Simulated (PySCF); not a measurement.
# One shape, several levels: C2H5O− (ethanolate)

We compute a comparison of 4 runs (B3LYP/def2-SVPD, M06-L/def2-SVPD, PBE0/def2-SVPD, TPSS/def2-SVPD) of C2H5O− (ethanolate). The job is set up through a Python script.

The calculation is run with PySCF 2.14.0.

1 further run of the same task is left out (set aside as unsound or not needed). Runs told in other sessions of the task aren't counted.

### Step 1. The structure to begin with

C2H5O− has 8 atoms, charge -1, and is taken as a singlet. SMILES: `CC[O-]`. The shape is that of a GFN2-xTB optimisation.

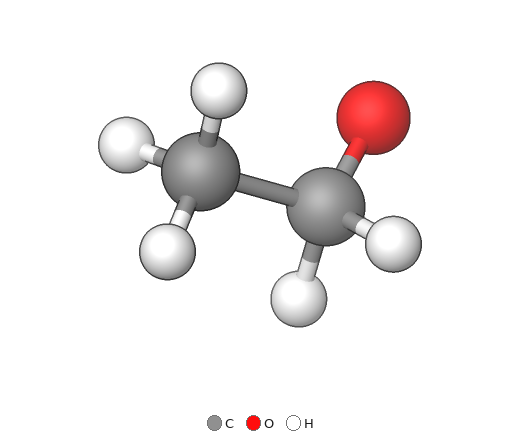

The structure, seen from a chosen angle (carbon grey, oxygen red, hydrogen white).

### Step 2. A single-point energy at B3LYP/def2-SVPD (run 1)

Input file job.py:

```python
from pyscf import gto, dft

mol = gto.Mole()
mol.atom = '''
C     -0.446280     0.594230    -0.263520
C      0.477670    -0.570660     0.267650
O      1.695330    -0.242880     0.563060
H     -1.454700     0.230950    -0.482150
H     -0.015560     1.016440    -1.170930
H     -0.506470     1.382800     0.486080
H      0.380600    -1.390740    -0.549500
H     -0.130580    -1.020160     1.149300
'''
mol.charge = -1
mol.verbose = 3
mol.max_memory = 1860
mol.basis = 'def2-svpd'
mol.build()

mf = dft.RKS(mol, xc='b3lyp')
mf.conv_tol = 1e-10
mf.grids.level = 5
mf.kernel()
if not mf.converged:
    mf = mf.newton().run(mf.mo_coeff, mf.mo_occ)

e_final = mf.e_tot
print('E(%s) = %.9f' % ('B3LYP', e_final))
```

Launch:

```bash
$ OMP_NUM_THREADS=1 python job.py
```

Log:

```text
<dir> SyntaxWarning: invalid escape sequence '\W'
  S = {(paw_set(r)[0], bool(re.search(r"spin_orbit\W+true|paw_fr", str((r.get("files") or {}).get("input") or "")) or re.search("(?i)spin.orbit\W+(value\W+)?(true|yes)|value\W+spin-orbit", json.dumps(r.get("inputs"), default=str)))) for r in records}
converged SCF energy = -154.328289796402
E(B3LYP) = -154.328289796
```

It took 21 s on 1 thread of Arm Neoverse V1, shared host; peak memory 0.52 GiB.

### Step 3. A single-point energy at M06-L/def2-SVPD (run 2)

Input file input.xyz:

```xyz
8

C     -0.446280     0.594230    -0.263520
C      0.477670    -0.570660     0.267650
O      1.695330    -0.242880     0.563060
H     -1.454700     0.230950    -0.482150
H     -0.015560     1.016440    -1.170930
H     -0.506470     1.382800     0.486080
H      0.380600    -1.390740    -0.549500
H     -0.130580    -1.020160     1.149300
```

Input file job.py:

```python
from pyscf import gto, dft

mol = gto.M(
    atom='input.xyz',
    charge=-1,
    max_memory=1860,
    verbose=4,
    basis='def2-svpd',
    spin=0,
)

calc0 = dft.RKS(mol)
calc0.xc = 'm06-l'
calc0.conv_tol = 1e-10
calc0.grids.level = 5
calc0.kernel()
if not calc0.converged:
    calc0 = calc0.newton().run(calc0.mo_coeff, calc0.mo_occ)

e_final = calc0.e_tot
print('E = %.10f Eh' % e_final)
```

Launch:

```bash
$ OMP_NUM_THREADS=1 python job.py
```

Log:

```text
<dir> SyntaxWarning: invalid escape sequence '\W'
  S = {(paw_set(r)[0], bool(re.search(r"spin_orbit\W+true|paw_fr", str((r.get("files") or {}).get("input") or "")) or re.search("(?i)spin.orbit\W+(value\W+)?(true|yes)|value\W+spin-orbit", json.dumps(r.get("inputs"), default=str)))) for r in records}

PySCF version 2.14.0

[... 84 lines left out ...]
converged SCF energy = -154.291740439039
E = -154.2917404390 Eh
```

It took 53 s on 1 thread of Arm Neoverse V1, shared host; peak memory 0.57 GiB.

Run 3 isn't shown in full; the table further down has it.

### Step 4. The energy at TPSS/def2-SVPD (run 4)

Input file geometry.xyz:

```xyz
8
C2H5O
C     -0.446280     0.594230    -0.263520
C      0.477670    -0.570660     0.267650
O      1.695330    -0.242880     0.563060
H     -1.454700     0.230950    -0.482150
H     -0.015560     1.016440    -1.170930
H     -0.506470     1.382800     0.486080
H      0.380600    -1.390740    -0.549500
H     -0.130580    -1.020160     1.149300
```

Input file input.py:

```python
# CC[O-]
from pyscf import gto, dft

mol = gto.M(
    atom='geometry.xyz',
    verbose=3,
    charge=-1,
    max_memory=1860,
    basis='def2-svpd',
)

ks = dft.RKS(mol, xc='tpss')
ks.grids.level = 5
ks.conv_tol = 1e-10
ks.kernel()
if not ks.converged:
    ks = ks.newton().run(ks.mo_coeff, ks.mo_occ)

energy = ks.e_tot
print('Final energy', energy)
```

Launch:

```bash
$ OMP_NUM_THREADS=1 python input.py
```

Log:

```text
<dir> SyntaxWarning: invalid escape sequence '\W'
  S = {(paw_set(r)[0], bool(re.search(r"spin_orbit\W+true|paw_fr", str((r.get("files") or {}).get("input") or "")) or re.search("(?i)spin.orbit\W+(value\W+)?(true|yes)|value\W+spin-orbit", json.dumps(r.get("inputs"), default=str)))) for r in records}
converged SCF energy = -154.346668806224
Final energy -154.346668806224
```

It took 44 s on 1 thread of Arm Neoverse V1, shared host; peak memory 0.57 GiB.

### Step 5. The series

| run | level | energy (Eh) | HOMO energy (eV) | LUMO energy (eV) | HOMO–LUMO gap (eV) | wall time |
| --- | --- | --- | --- | --- | --- | --- |
| 1 | B3LYP/def2-SVPD | -154.328290 | 0.56 | 4.81 | 4.25 | 21 s |
| 2 | M06-L/def2-SVPD | -154.291740 | 1.70 | 5.46 | 3.76 | 53 s |
| 3 | PBE0/def2-SVPD | -154.140766 | 0.41 | 5.10 | 4.68 | 21 s |
| 4 | TPSS/def2-SVPD | -154.346669 | 1.66 | 4.69 | 3.03 | 44 s |

### Step 6. Summary of results

| quantity | value |
| --- | --- |
| run 4: total energy | -154.34667 Eh |
| run 4: HOMO energy | 1.66 eV |
| run 4: LUMO energy | 4.69 eV |
| run 4: HOMO–LUMO gap (to an unbound level, set by the basis) | 3.03 eV |

What this shows: The HOMO–LUMO gap runs from 3.03 eV (TPSS/def2-SVPD) to 4.68 eV (PBE0/def2-SVPD). The empty levels of an anion lie above zero and hang on the basis. Totals of different functionals can't be ranked against each other. In all runs the HOMO lies above zero, from self-interaction, a short basis or an electron that isn't bound. All runs together took 2.3 min, the longest 53 s.
